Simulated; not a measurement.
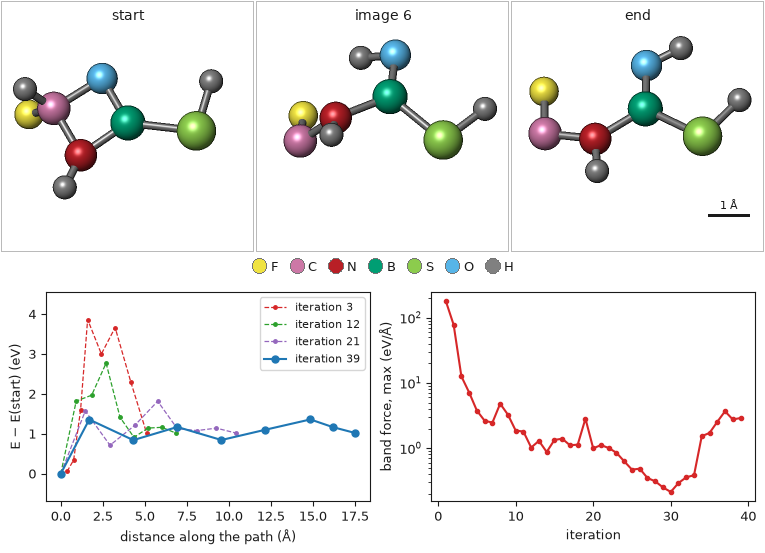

A nudged-elastic-band calculation for CH3BFNOS. Images are numbered from 0 (start) to 8 (end). The plot follows the band through its iterations. Style: ball-and-stick. Shown at a tilt.

Level of theory: UKS B3LYP-D4/def2-SVP. Set-up: 7 movable images; climbing image; force threshold 0.03 eV/Å; iteration limit 39; starting path through a guess of the saddle point.

### Did the band converge, and can the barrier be trusted?

The result isn't final. The band hadn't converged when the run stopped after 39 iterations. The largest component of the band force went from 180 to 2.9 eV/Å. The barrier read from it is provisional: over the last two iterations the highest image moved from 1.42 eV to 1.36 eV. The first iteration put the highest image at 36.20 eV. The energy climbs by 1.36 eV to image 6 and then falls by 0.34 eV, so the end point sits at +1.02 eV. The profile has 3 maxima (images 1, 3, 6) with a dip at image 2, 4 (+0.84 eV, +0.84 eV), which on an unconverged band is provisional.

The B3LYP-D4/def2-SVP path search behind this (9 atoms in its input) lasted 16 min of wall time on 2 threads of Arm Neoverse V2, with a peak memory of 0.38 GiB. The host was shared with other jobs. The program was a development build.
